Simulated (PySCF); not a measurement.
**C6H4NP (SMILES P#Cc1ccncc1): density, localisation and related maps**

The calculation's input:

```
{"job": {"kind": "nmr", "xc": "PBE0", "basis": "pcSseg-1"}, "charge": 0, "multiplicity": 1}
P      3.763409     0.393459    -0.065634
C      2.213589     0.232476    -0.041044
C      0.821216     0.086496    -0.016897
C     -0.024500     1.203583     0.012341
C     -1.390567     0.994027     0.035698
N     -1.951257    -0.204963     0.030280
C     -1.153988    -1.261154     0.002654
C      0.225723    -1.182067    -0.019911
H      0.390164     2.200189     0.016433
H     -2.077928     1.829859     0.060332
H     -1.652682    -2.221802    -0.000994
H      0.838019    -2.070787    -0.039284
```

Launched as:

```sh
OMP_NUM_THREADS=1 python probes_run.py task.json out
```

Geometry: GFN2-xTB.

Theory: PBE0/pcSseg-1, SCF density, gas phase, non-relativistic in PySCF.

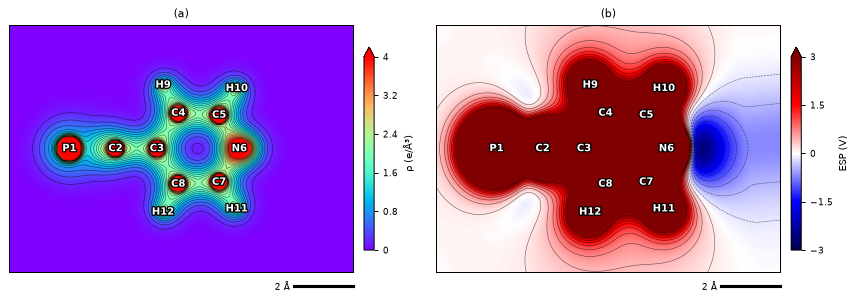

Figure 1. (a) electron density; (b) electrostatic potential on the molecular plane.

Q: Interpret the plot.

A: The plane passes through P, C, N and H nuclei. C–N (1.32 Å): ρ is about 2.5 e/Å³ halfway. C–C (1.38 Å): the density is about 2.1 e/Å³ at the midpoint. C–P (1.56 Å): ρ is about 1.5 e/Å³ halfway. C–H (1.08 Å): the density is about 2 e/Å³ at the midpoint. In this plane, outside the dense part of the molecule, the potential is most negative (−2.6 V) near N6.

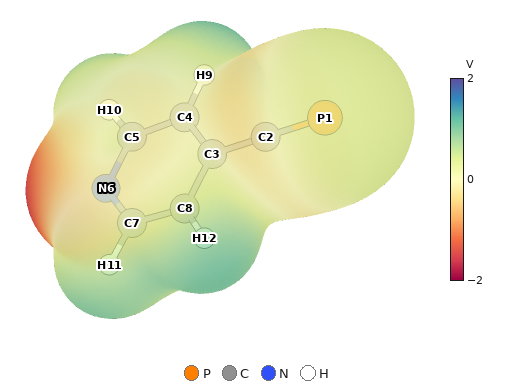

Figure 2. The molecular electrostatic potential painted on the density surface at 0.002 e/bohr³, seen at a tilt; the colour scale runs from red (negative) to blue (positive).

Q: Where is the surface potential most negative and most positive?

A: The most negative region (about −1.7 V) lies over N6, the most positive (about +1.2 V) over H9 and H12. N6 is a likely acceptor of a hydrogen bond.

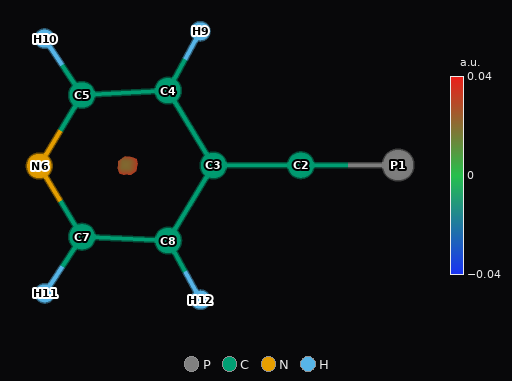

Figure 3. Non-covalent interaction (NCI) plot: the surface where the reduced density gradient is 0.5, for densities under 0.05 a.u., coloured by sign(λ₂)ρ; seen across its widest extent.

Q: Identify the weak interactions.

A: Inside the ring or cage of C3, C4, C5, N6, C7 and C8: steric crowding (red).

Time and hardware: the PBE0/pcSseg-1 NMR shielding run behind this (12 atoms in its input) took 26 s of wall time on one thread (processor not recorded).
